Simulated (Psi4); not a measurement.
**CH3NO (formaldoxime): CAM-B3LYP/def2-TZVP**

Aim: the energy change on altering one bond length of CH3NO (formaldoxime) at CAM-B3LYP/def2-TZVP, from 2 runs. 

Program for the calculation: Psi4 1.11.

2 further runs of the same task are left out: 2 set aside as unsound or not needed. Runs told in other sessions of the task aren't counted.

### Step 1. The structure to begin with

The species is CH3NO (6 atoms), meant as a singlet with charge 0. SMILES: `C=NO`. The shape is that of a PBE0-D4/def2-TZVP optimisation. This is one conformer, not always the lowest.

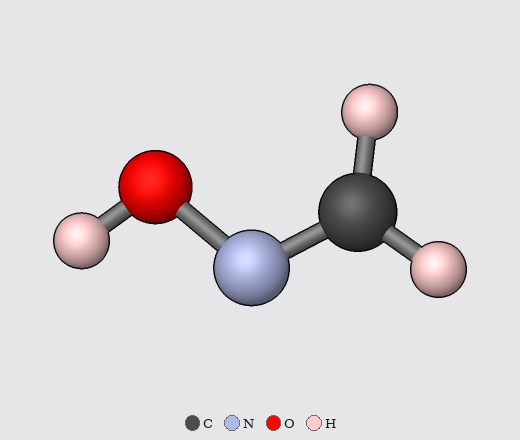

Viewed from a chosen angle; carbon dark grey, nitrogen light blue, oxygen red, hydrogen pink.

### Step 2. Energy and forces at CAM-B3LYP/def2-TZVP

ch3no.in

```
memory 2200 mb

molecule {
  0 1
  C     -0.641460     0.275060    -0.529500
  N     -0.060370    -0.588400     0.185960
  O      1.092090    -0.094130     0.757850
  H     -1.557810    -0.036720    -1.015390
  H     -0.256650     1.285210    -0.662960
  H      1.424190    -0.841030     1.264030
  units angstrom
  symmetry c1
}

set {
  puream               true
  e_convergence        1e-09
  d_convergence        1e-08
  scf_type             pk
  dft_radial_points    99
  dft_spherical_points 590
}

energy_value, wavefunction = gradient('cam-b3lyp/def2-TZVP', return_wfn=True)
```

Run with:

```console
$ psi4 -i ch3no.in -o ch3no.out -n 1
```

ch3no.out:

```text
[...]
  Running in c1 symmetry.
[...]
  Nuclear repulsion =   71.337756124117377
[...]
  Multiplicity = 1
[...]
  Nalpha       = 12
  Nbeta        = 12
[...]
    Number of basis functions: 111
[...]
   @RKS iter   1:  -169.67995756048191   -4.79062e-01   5.07636e-03 ADIIS/DIIS
[...]
   @RKS iter  11:  -169.81533597334277   -1.39835e-11   7.34172e-09 DIIS
[...]
    Orbital Energies [Eh]
    ---------------------
    Doubly Occupied:
       1A    -19.246008     2A    -14.452198     3A    -10.280272
       4A     -1.183117     5A     -0.949580     6A     -0.691615
       7A     -0.612052     8A     -0.546975     9A     -0.496731
      10A     -0.492895    11A     -0.355427    12A     -0.339412
[...]
  @RKS Final Energy:  -169.81533597334277
   => Energetics <=
    Nuclear Repulsion Energy =             71.3377561241173765
    One-Electron Energy =                -372.0343878464329350
    Two-Electron Energy =                 146.9223923920850154
    DFT Exchange-Correlation Energy =     -16.0410966431122475
    Empirical Dispersion Energy =           0.0000000000000000
    VV10 Nonlocal Energy =                  0.0000000000000000
    Total Energy =                       -169.8153359733427692
[...]
 Multipole Moments:
 ------------------------------------------------------------------------------------
     Multipole            Electronic (a.u.)      Nuclear  (a.u.)        Total (a.u.)
 ------------------------------------------------------------------------------------
 L = 1.  Multiply by 2.5417464519 to convert [e a0] to [Debye]
 Dipole X            :          0.8500683           -0.8937618           -0.0436935
 Dipole Y            :         -0.6958117            0.7604033            0.0645916
 Dipole Z            :          0.8288658           -0.8825308           -0.0536651
 Magnitude           :                                                    0.0946633
[...]
  -Total Gradient:
     Atom            X                  Y                   Z
    ------   -----------------  -----------------  -----------------
       1       -0.000708444263     0.003136215408    -0.001671138602
       2        0.005557625459    -0.003305417302     0.004940034826
       3       -0.002544929484    -0.000966153174    -0.001310245894
       4       -0.001103769567    -0.000635782629    -0.000484871965
       5        0.000056004617     0.001609912927    -0.000581707545
       6       -0.001254689279     0.000161600367    -0.000891026919
[...]
```

Wall time 32 s (1 thread of Intel Xeon 6975P-C (Granite Rapids), shared host); peak memory 0.98 GiB.

### Step 3. The distorted shape: the energy at CAM-B3LYP/def2-TZVP

run_ase.py

```python
import numpy as np
from ase.calculators.psi4 import Psi4
from ase import Atoms

mol = Atoms(['C', 'N', 'O', 'H', 'H', 'H'], positions=[
    [-0.183261, 0.430958, -0.286543],
    [0.397829, -0.432502, 0.428917],
    [1.550289, 0.061768, 1.000807],
    [-1.557810, -0.036720, -1.015390],
    [0.201549, 1.441108, -0.420003],
    [1.882389, -0.685132, 1.506987],
])
calc = Psi4(atoms=mol, method='cam-b3lyp', basis='def2-TZVP', memory='2200MB', num_threads=1, charge=0, multiplicity=1, label='ch3no', reference='rks')
calc.psi4.set_options({'puream': True, 'e_convergence': 1e-09, 'd_convergence': 1e-08, 'scf_type': 'pk', 'dft_radial_points': 99, 'dft_spherical_points': 590})
mol.calc = calc

print(f'energy: {mol.get_potential_energy():.6f} eV')
```

Run with:

```console
$ python run_ase.py
```

ch3no.dat:

```text
[...]
  Running in c1 symmetry.
[...]
  Nuclear repulsion =   69.752149697331930
[...]
  Multiplicity = 1
[...]
  Nalpha       = 12
  Nbeta        = 12
[...]
    Number of basis functions: 111
[...]
   @RKS iter   1:  -169.56889376574344   -5.28429e-01   5.32732e-03 DIIS/ADIIS
[...]
   @RKS iter  11:  -169.73415397414499   -1.53761e-11   6.91959e-09 DIIS
[...]
    Orbital Energies [Eh]
    ---------------------
    Doubly Occupied:
       1A    -19.252585     2A    -14.457098     3A    -10.319894
       4A     -1.189054     5A     -0.951201     6A     -0.668774
       7A     -0.617543     8A     -0.542643     9A     -0.501772
      10A     -0.432585    11A     -0.352304    12A     -0.343911
[...]
  @RKS Final Energy:  -169.73415397414499
   => Energetics <=
    Nuclear Repulsion Energy =             69.7521496973319302
    One-Electron Energy =                -368.8038474845568544
    Two-Electron Energy =                 145.2531682050450854
    DFT Exchange-Correlation Energy =     -15.9356243919651330
    Empirical Dispersion Energy =           0.0000000000000000
    VV10 Nonlocal Energy =                  0.0000000000000000
    Total Energy =                       -169.7341539741449878
[...]
 Multipole Moments:
 ------------------------------------------------------------------------------------
     Multipole            Electronic (a.u.)      Nuclear  (a.u.)        Total (a.u.)
 ------------------------------------------------------------------------------------
 L = 1.  Multiply by 2.5417464519 to convert [e a0] to [Debye]
 Dipole X            :          1.3558205           -1.2944430            0.0613774
 Dipole Y            :         -0.5541892            0.6240752            0.0698860
 Dipole Z            :          1.1087289           -1.0949894            0.0137395
 Magnitude           :                                                    0.0940213
[...]
```

The script printed:

```text
energy: -4618.701585 eV
```

It took 20 s on 1 thread of Intel Xeon 6975P-C (Granite Rapids), shared host; peak memory 0.98 GiB.

### Step 4. Results

Level: CAM-B3LYP/def2-TZVP.

```
                                                         quantity          value
                                        first shape: total energy  -169.81534 Eh
                                       first shape: dipole moment         0.24 D
                                         first shape: HOMO energy       -9.24 eV
                                         first shape: LUMO energy        0.92 eV
                                       first shape: HOMO–LUMO gap       10.16 eV
                            first shape: largest force on an atom     0.418 eV/Å
                                    distorted shape: total energy  -169.73415 Eh
                                   distorted shape: dipole moment         0.24 D
                                     distorted shape: HOMO energy       -9.36 eV
                                     distorted shape: LUMO energy        0.25 eV
                                   distorted shape: HOMO–LUMO gap        9.61 eV
energy change with the C1–H4 bond stretched from 1.083 to 1.625 Å       2.209 eV
```

In words: With the C1–H4 bond stretched from 1.083 to 1.625 Å the energy rises by 2.21 eV (213 kJ/mol). The first shape isn't relaxed at this level, so the change isn't measured from a minimum. The largest force (first shape) is 0.42 eV/Å: the shape isn't a stationary point for this species at this level.
